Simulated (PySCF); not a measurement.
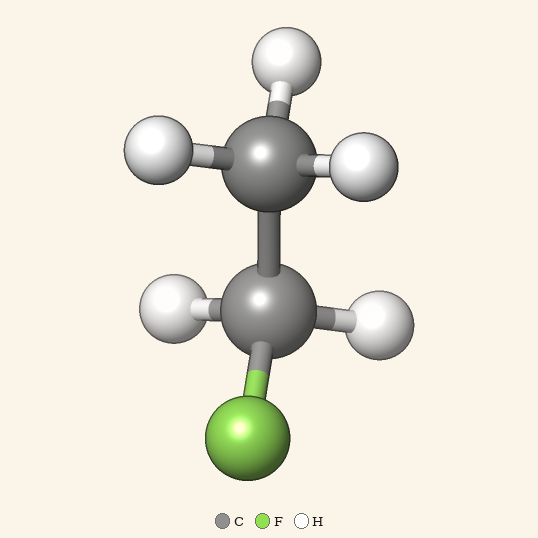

The geometry was computed by an optimisation with PBE0-D3(BJ)/def2-SVP. No frequency run is at hand to confirm it as a minimum.

Give the structural formula.

SMILES: CCF

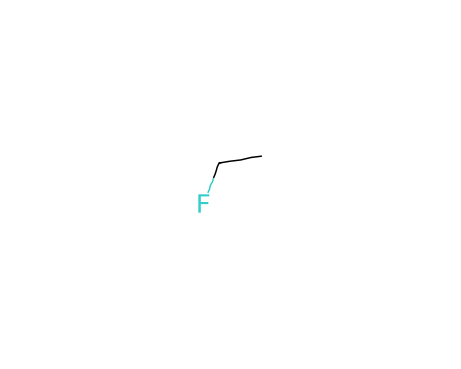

The PBE0-D3(BJ)/def2-SVP geometry optimisation behind this (8 atoms in its input) needed 4.5 s (wall time) on one thread (processor not recorded).
